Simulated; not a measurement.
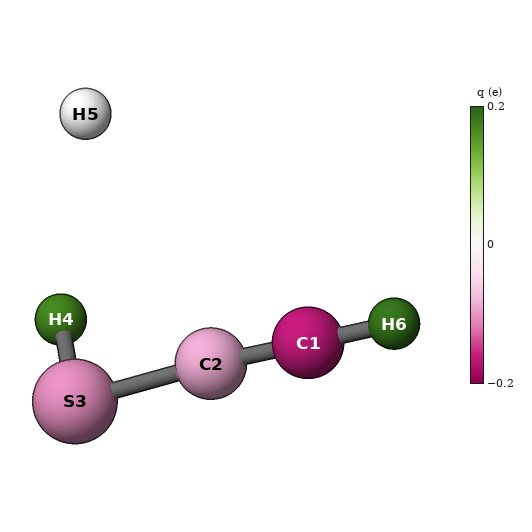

Atoms are coloured by their Mulliken charges. State: neutral, doublet. Computed geometry: PBE0-D4/def2-TZVP optimisation. No frequency run is at hand to confirm it as a minimum. Level of theory: UKS PBE0-D4/def2-TZVP.

Question: Which atom carries the highest charge (most positive or least negative)?

Answer: H6 (0.18 e).

Question: And the lowest?

Answer: C1 (−0.16 e).

List the Mulliken charges.

```csv
atom,value (e)
C1,−0.16
C2,−0.09
S3,−0.10
H4,0.17
H5,0.00
H6,0.18
```

Mulliken values depend strongly on the basis set and can even reverse the polarity of a bond.

The PBE0-D4/def2-TZVP run behind this (6 atoms in its input) took 63 s of wall time on 2 threads of Arm Neoverse V2. The host was shared, so the time is rough. The program was a development build.
